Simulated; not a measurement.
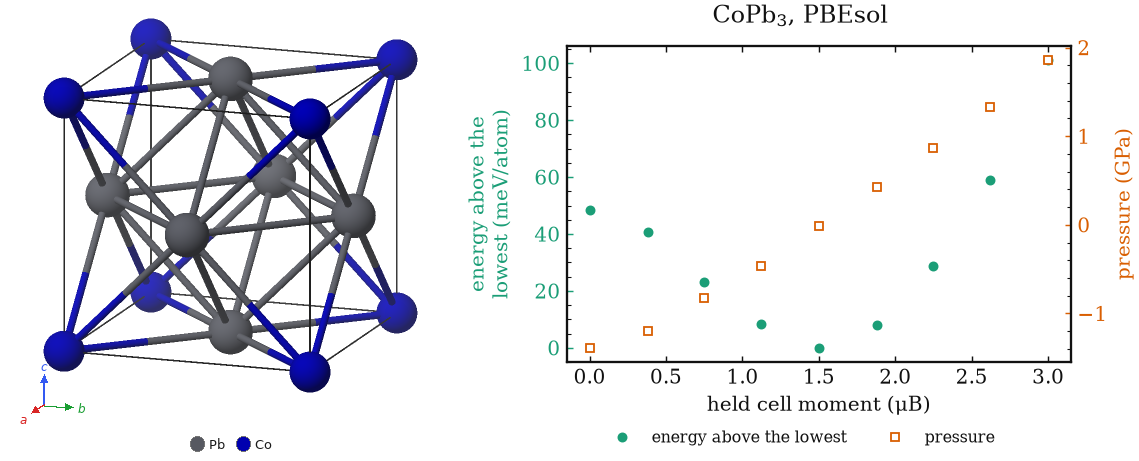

Plotted: energy above the lowest and pressure against held cell moment for CoPb₃, space group Pm-3m (No. 221) (cell built by us, not taken from a database). The conventional cell is drawn beside the plot.

Cell as given: a = 4.607 Å, b = 4.607 Å, c = 4.607 Å, α = 90.00°, β = 90.00°, γ = 90.00°; 4 atoms.

How it was computed, with an electronic-structure code: fixed-spin-moment curve at fixed atoms: the total collinear moment of the cell is held, energies count from the lowest point of the curve, pressure is positive in compression; plane-wave DFT of a periodic cell. Level: PBEsol, collinear spin.

cell charge 0 e; exact exchange fraction 0; potentials PAW default; wave cutoff 420 eV; k mesh 10x10x10; k shift none; occupation rule Gaussian; occupation width 0.1 eV.

Question: Where does the curve of the energy above the lowest have its lowest point?

Answer: The lowest computed point is at held cell moment 1.50 μB (0 meV/atom).

Question: Read off the course of the pressure.

Answer: It rises from −1.389 GPa at held cell moment 0.00 μB to 1.859 GPa at 3.00 μB, and changes sign near 1.52 μB.

Keep in mind: one run started without moments.

The computed values:

```
held cell moment (μB)  energy above the lowest (meV/atom)  pressure (GPa)
                 0.00                                  48          -1.389
                 0.38                                  41          -1.198
                 0.75                                  23          -0.827
                 1.12                                   8          -0.462
                 1.50                                   0          -0.018
                 1.88                                   8           0.429
                 2.25                                  29           0.862
                 2.62                                  59           1.334
                 3.00                                 101           1.859
```

Timing: 9 timed runs behind this (PBEsol single point; inputs of 4 atoms) took 7.6 s to 1.7 min of wall time each (median 17 s), on one thread of Intel Xeon 6975P-C (Granite Rapids). Launch command: `dft run input.yaml --threads 1 --pin off --max-ram 2560MiB --backend cpu --events-out ev --progress --plain --runs-dir out`. The hosts were shared, and the program was a development build.
